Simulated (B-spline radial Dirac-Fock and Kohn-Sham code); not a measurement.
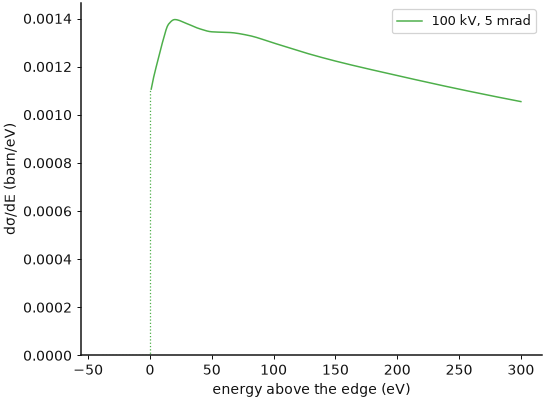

Energy-differential cross section of an inner-shell edge in electron energy loss, for the beam voltage and collection angle in the key. It refers to neutral Fl, N2 (4p1/2) edge at 3002.8 eV (a computed orbital energy). Level of theory: the first Born approximation on oscillator strengths in a Dirac–Hartree–Slater potential with a Latter tail, continuum alone (no white lines or fine structure); calculated with a B-spline radial code.

Summarise the result.

The spectrum shows a delayed maximum about 20 eV above the edge: 0.0011 b/eV just above threshold, 0.0014 b/eV at most and 0.0011 b/eV 300 eV higher, for 100 kV, 5 mrad. Integrated over the first 100 eV that is 0.133 b.
